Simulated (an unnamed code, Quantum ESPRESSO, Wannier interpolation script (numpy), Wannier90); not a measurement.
# free-standing triangular V monolayer, spacing 3.216 A in the unnamed code and in Quantum ESPRESSO with Wannier90, part 2 of 2

The same cell of free-standing triangular V monolayer, spacing 3.216 A goes through two programs. Which numbers are robust?

unnamed code, and Quantum ESPRESSO with Wannier90; PBE, plane waves, spinors with spin–orbit coupling; Wannier interpolation.

So far. Step 4 (Berry-phase sums): On the meshes from coarse to fine the spin Hall component z:xy at 300 K reads -0.025, -0.034 and -0.033 (hbar/e) e²/h. The value is small, and the last step changes it by about 0.001. Step 5 (The state with spin–orbit coupling, Quantum ESPRESSO): The run ends ferromagnetic, in the typed pattern.

## (7) The interface to Wannier90

Level of this step: PBE plane-wave DFT on spinors with spin-orbit coupling, PseudoDojo norm-conserving fully relativistic potentials; Wannier functions (Quantum ESPRESSO).

Overlaps between neighbouring points give spreads and the position operator; the spin matrices serve the spin current.

File pw2wan.in:

```
&inputpp
  outdir = './tmp', prefix = 'w', seedname = 'w'
  write_mmn = .true., write_amn = .true., write_spn = .true., spn_formatted = .true.
/
```

Command:

```sh
$ OMP_NUM_THREADS=1 mpirun -n 2 pw2wannier90.x -in pw2wan.in > pw2wannier90.out
```

Log:

```text
[excerpt: banner, timings and solver notes left out]
[banner, memory and clock lines left out]
     Reading nscf_save data
     ./tmp/w.save/
     IMPORTANT: XC functional enforced from input :
     Exchange-correlation= PBE
                           (   1   4   3   4   0   0   0)
     Any further DFT definition will be discarded
     Please, verify this is what you really want
     Reading collected, re-writing distributed wavefunctions
      Spin CASE ( non-collinear )
  Wannier mode is: standalone
  -----------------
  *** Reading nnkp
  -----------------
[...]
0.000000    0.000000    2.176617  1  1  1    1.000000
[... cut ...]
  *** Compute  A projections
  Number of local k points =       25
  AMN calculated
  ---------------
  *** Compute  M
  ---------------
  Number of local k points =       25
  MMN calculated
  ------------------
  *** Compute  Spin
  ------------------
  Number of local k points =       25
  SPIN calculated
  *** Orbital terms are not computed
  *** SHC terms are not computed
  ----------------
  *** Write bands
  ----------------
  *** Plot info is not printed
  *** Parity info is not printed
  ------------
  *** Stop pp
  ------------
     Internal routines:
     Internal routines:
```

Hardware: 2 MPI ranks of Arm Neoverse V2, shared host.

## (8) Wannier90

The subspace is chosen for smoothness across the zone with the frozen states kept; with no localisation steps the functions are the projections of the trial orbitals on that subspace.

File w.win:

```
num_wann = 18
num_bands = 81
exclude_bands = 1-8
dis_win_max = 22.67
dis_froz_max = 1.28
dis_num_iter = 100
dis_conv_tol = 1e-7
dis_mix_ratio = 0.8
num_iter = 0
conv_tol = 1e-6
conv_window = 4
num_print_cycles = 50
guiding_centres = true
spinors = true
spn_formatted = true
write_u_matrices = true
begin projections
f=0.000000,0.000000,0.500000:s;p;d
end projections
begin unit_cell_cart
ang
 3.21600000 0.00000000 0.00000000
 -1.60800000 2.78513800 0.00000000
 0.00000000 0.00000000 14.00000000
end unit_cell_cart
begin atoms_frac
V 0.00000000 0.00000000 0.50000000
end atoms_frac
mp_grid = 5 5 1
begin kpoints
 0.0000000000 0.0000000000 0.0000000000
 0.0000000000 0.2000000000 0.0000000000
 0.0000000000 0.4000000000 0.0000000000
 ... (the rest of the uniform mesh)
end kpoints
```

Command:

```sh
$ OMP_NUM_THREADS=1 mpirun -n 2 wannier90.x w > wannier90.out
```

Log:

```text
[excerpt: banners, tables of k-points and intermediate centres left out]
                                    SYSTEM
                                    ------
                              Lattice Vectors (Ang)
                    a_1     3.216000   0.000000   0.000000
                    a_2    -1.608000   2.785138   0.000000
                    a_3     0.000000   0.000000  14.000000
                   Unit Cell Volume:     125.39805  (Ang^3)
                        Reciprocal-Space Vectors (Ang^-1)
                    b_1     1.953727   1.127985  -0.000000
[...]
 All done: wannier90 exiting
```

Hardware: 2 MPI ranks.

Numbers from this step:

- gauge-invariant spread: 18.55 Å²
- diagonal spread: 1.52e-5 Å²
- off-diagonal spread: 12.76 Å²
- total spread: 31.31 Å²

Interpolated by postw90 (geninterp) along a path through the zone, the model misses the run's bands near the Fermi energy by 35 meV r.m.s. (229 meV at most).

## (9) Interpolation on dense meshes

The same sums are made on Wannier90's model.

A script takes Wannier90's subspace and gauge as they are, with no iterations of its own, and reads the exact spin matrices. Pairs of states closer than 0.02 eV are damped in the spin and orbital sums (the key broadening serves the optics alone). Meshes are rounded to multiples of the Wannier mesh, and the results are averaged over the point group, which imposes its zeros and equalities. The key l_leaves_out drops the listed p shells from the orbital operator. The cell holds 14.0 Å along the normal, vacuum included. Logs give S/cm of that cell; tables and results give the sheet's conductance, and components with a current or field along the normal have no meaning. The axis is that of the majority spin, which the programs print as a positive magnetization.

File berry.in:

```
seed = w
model = wannier90
reduce_mesh = true
fermi_energy = -1.71973
temperature = 300
threads = 2
electrons = 5
moments = 0.000 0.000 3.213
meshes = 60 60 1  125 125 1  190 190 1
outer_window = -6.13 22.67
frozen_window = -6.13 1.28
l_leaves_out = 2  # p shells of the metals
broadening = 0.05
plane = -0.5 -0.5 -0.0  1 0 0  0 1 0
plane_points = 61
node_window = 0.2
node_mesh = 14
```

Command:

```sh
$ python berry.py berry.in
```

Log:

```text
Wannier interpolation of Berry-phase quantities

 bands 81, functions 18, k-points 25 (5 5 1), neighbours 8
 states in the outer window: 68 to 77; frozen: 10 to 12
 subspace: Omega_I = 18.5516 A^2 [...]; least singular value of the projections 2.35e-01; [...]; share on the trial orbitals 0.9765
 total spread 31.3127 A^2
   n      centre (A)                     spread (A^2)
   1    0.0000    0.0000    7.0000     2.4615
   2    0.0000    0.0000    7.0000     2.5687
   3    0.0000    0.0000    7.0000     3.2794
   4    0.0000    0.0000    7.0000     2.9982
   5    0.0000    0.0000    7.0000     2.6951
   6    0.0000    0.0000    7.0000     2.7728
[...]
sums are averaged over 24 operations of the point group (12 with time reversal)
 Fermi level of the model for 5 electrons at 300 K: -1.6704 eV (+49 meV from the typed one)
 model ready after 1 s

 anomalous Hall conductivity at the Fermi level (S/cm)
   mesh            T = 0: yz          zx          xy    |  T: yz          zx          xy       seconds   points summed
   60   60    1          0.0         0.0       -23.9  |         0.0         0.0       -43.6       0.9      3600
  125  125    1          0.0         0.0       -30.5  |         0.0         0.0       -40.4       0.4      1625
  190  190    1          0.0         0.0       -34.3  |         0.0         0.0       -52.1       0.9      3500
 mesh 60 60 1: spin Hall z:xy x:yz y:zx      -8.9      -0.6     -13.1; orbital     705.8    -104.4      35.0; Nernst   0.000   0.000  -0.054
 mesh 125 125 1: spin Hall z:xy x:yz y:zx      -8.2      -0.6     -15.4; orbital     705.7    -104.2      34.8; Nernst   0.000   0.000   0.144
 mesh 190 190 1: spin Hall z:xy x:yz y:zx     -10.0      -0.6     -15.0; orbital     706.4    -104.3      34.9; Nernst   0.000   0.000  -0.038
 largest part removed by the averaging on the shifted mesh 60 60 1 (noise of model and mesh): ahc 0, shc 1, ohc 0

 at the Fermi level, T = 300 K: states below 5.000, density of states 2.474 /eV a cell
 anomalous Nernst conductivity yz zx xy (A/(m K)):     0.000     0.000    -0.038
 plasma energies xx yy zz (eV):    2.862    2.862    0.000
 spin moment of the model (muB):    0.000    0.000    3.912
 orbital moment about the atoms (muB):   0.0000   0.0000  -0.0482
 spin Hall conductivity ((hbar/e) S/cm); rows current, columns field
   x         0.0        0.0        0.0
             0.0        0.0       -0.6
             0.0       15.0        0.0
   y         0.0        0.0        0.6
             0.0        0.0        0.0
           -15.0        0.0        0.0
   z         0.0      -10.0        0.0
            10.0        0.0        0.0
             0.0        0.0        0.0
 orbital (atom-centred) Hall conductivity ((hbar/e) S/cm); rows current, columns field
   x         0.0        0.0        0.0
             0.0        0.0     -104.3
             0.0      -34.9        0.0
   y         0.0        0.0      104.3
             0.0        0.0        0.0
            34.9        0.0        0.0
   z         0.0      706.4        0.0
          -706.4        0.0        0.0
             0.0        0.0        0.0
[...]
curvature map on 61 x 61 points: largest |Omega| x y z (A^2)        0.0        0.0       12.1

 touching points of neighbouring bands within 0.2 eV: 19 found (0 s; the search isn't exhaustive)
    k (fractional)              lower band  E-EF (eV)  Chern number
   0.0133   0.2936   0.0000        6       0.194 line or unresolved
   0.2936   0.0133   0.0000        6       0.194 line or unresolved
  -0.4174   0.4466   0.0000        5       0.136 line or unresolved
   0.4465  -0.4174   0.0000        5       0.136 line or unresolved
   0.1559   0.1525   0.0000        6       0.149 line or unresolved
  -0.4175   0.4264   0.0000        4       0.079 line or unresolved
   0.4264  -0.4175   0.0000        4       0.079 line or unresolved
  -0.4141  -0.0558   0.0000        4       0.079 line or unresolved
  -0.0562  -0.4141   0.0000        4       0.079 line or unresolved
   0.0740   0.2393   0.0000        6       0.174 line or unresolved
   0.2392   0.0741   0.0000        6       0.174 line or unresolved
   0.0103   0.4171   0.0000        4       0.081 line or unresolved
   0.4171   0.0103   0.0000        4       0.081 line or unresolved
  -0.2757   0.3125   0.0000        6       0.189 line or unresolved
   0.3125  -0.2754   0.0000        6       0.189 line or unresolved
  -0.4628   0.0407   0.0000        5       0.175 line or unresolved
   0.0406  -0.4627   0.0000        5       0.174 line or unresolved
  -0.1343   0.3088   0.0000        6       0.151 line or unresolved
   0.3088  -0.1345   0.0000        6       0.151 line or unresolved

 done after 4 s
```

The job ended after 4 s (2 threads; peak memory 0.16 GiB; 6.3 s of CPU time).

Counting electrons on the dense mesh moves the Fermi energy by +49 meV from the typed one; the mesh and smearing of the self-consistent run and the miss of the model all enter. All sums of the script use the moved value.

The model follows the run's bands within 1.5 eV of the Fermi energy to 35 meV r.m.s. and 229 meV at worst, inside the 50 and 400 meV that were set as limits.

On the meshes from coarse to fine the Hall conductance at 300 K reads -0.158, -0.146 and -0.188 e²/h. The last step changes it by about 22 %, so the sum is not converged.

On the meshes from coarse to fine the spin Hall component z:xy at 300 K reads -0.032, -0.030 and -0.036 (hbar/e) e²/h. The value is small, and the last step changes it by about 0.007.

## (10) The two chains compared

Potentials: norm-conserving in the unnamed code, norm-conserving in Quantum ESPRESSO (the same PseudoDojo files). Cutoffs 910 and 966 eV, self-consistent meshes 8×8×1 and 8×8×1, smearing 0.05 and 0.05 eV.

```
                                              quantity  unnamed  Quantum ESPRESSO
                          Hall conductivity, xy (e²/h)   -0.166            -0.188
                spin Hall conductivity ((hbar/e) e²/h)   -0.033            -0.036
miss along the path near the Fermi energy, r.m.s. (eV)  0.04032            0.0354
```

The runs together. Table of anomalous Hall conductivity by shift of the Fermi energy, zero at the neutral filling:

```
shift of the Fermi energy (eV)  unnamed (e²/h)  Quantum ESPRESSO (e²/h)
                          -1.4          0.321                    0.268
                          -1.2          0.448                    0.225
                          -1.0         -0.027                   -0.027
                          -0.8          0.308                    0.274
                          -0.6           1.15                     1.18
                          -0.4         -0.046                    0.272
                          -0.2          0.013                     0.02
                           0.0         -0.166                   -0.188
                           0.2         -0.089                   -0.096
                           0.4         -0.395                   -0.425
                           0.6        -0.0330                   -0.725
                           0.8         -0.046                   -0.117
                           1.0         -0.105                   -0.121
                           1.2        -0.0380                   0.0230
                           1.4         -0.309                   -0.185
```

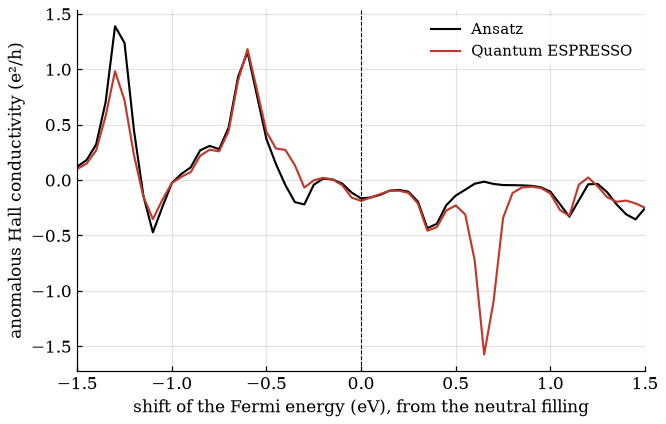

Anomalous Hall conductivity against shift of the Fermi energy.

## (11) What came out

```
Hall conductivity, xy, unnamed           : -0.166 e²/h
Hall conductivity, xy, Quantum ESPRESSO  : -0.188 e²/h
spin Hall conductivity, unnamed          : -0.033 (hbar/e) e²/h
spin Hall conductivity, Quantum ESPRESSO : -0.036 (hbar/e) e²/h
```

What this shows: The Hall conductivities, -0.166 and -0.188, differ by 12 % of the larger, which lies inside the last mesh step of the sums (0.042), so no difference between the programs is shown. At the Fermi energy the spin Hall values are small in both programs, -0.033 and -0.036. A shift of the Fermi energy by ±0.1 eV moves the largest component of the unnamed-code model between -0.166 and -0.032 e²/h, so doping, disorder or another functional can change it much. In doubt for Quantum ESPRESSO: the Hall value (not converged in the mesh). Over the scan the two curves (xy) lie furthest apart at a shift of 0.65 eV (-0.015 against -1.57), which is 99 % of the larger curve's peak. Both models are summed by one script on like meshes, so this tests the states and the Wannier functions, not the sum. The spin operators differ too: projected for the unnamed code, exact for Quantum ESPRESSO. The self-consistent runs give net moments of 3.85 and 3.85 μB a cell. In the results only the spin Hall component with the spin along the moments is given; where spin–orbit splittings are small, it also hangs on the damping of close pairs (0.02 eV here). Only the intrinsic part is computed; wherever there are carriers, scattering adds side-jump and skew parts of either sign. The typed magnetic state was kept; it was not shown to be the lowest, and a real sample may order otherwise. The atoms were not relaxed.

[Logs and program files are shortened in this print: banners, set-up blocks, solver, clock and traceback lines can be left out without a mark of their own.]

[Logs are printed without paths, hosts, clocks, repeated set-up lines and the standing remarks that a program may print on its own settings, such as how far it seeks lower states.]

[Hosts, paths, dates, database ids (printed as entryN), source tags and the programs' standing remarks are cut or masked in the printed files.]

[Where a cell is said to come from a database of computed structures, the database is the Materials Project.]

[Lattice constants of own cells that a recipe calls measured were typed without a cited source.]

[This study's Quantum ESPRESSO runs used version 7.5.]
